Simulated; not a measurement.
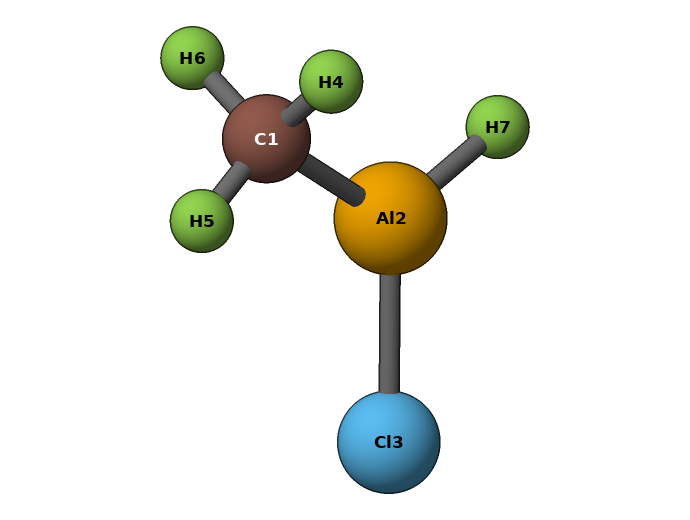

The questions are on Mulliken charges. The computed structure is the end point of a PBE-D4/def2-SVP optimisation. No frequency run is at hand to confirm it as a minimum. Level of theory: RKS PBE-D4/def2-SVP.

Which atom carries the highest charge (most positive or least negative)?

Answer. Al2 (0.57 e).

And the lowest?

Answer. C1 (−0.38 e).

List the Mulliken charges.

| atom | value (e) |
| --- | --- |
| C1 | −0.38 |
| Al2 | 0.57 |
| Cl3 | −0.26 |
| H4 | 0.07 |
| H5 | 0.08 |
| H6 | 0.07 |
| H7 | −0.14 |

Mulliken values depend strongly on the basis set and can even reverse the polarity of a bond.

Run time: the run behind this (7 atoms in its input) took 4 s of wall time on 2 threads (processor not recorded). The program was a development build.
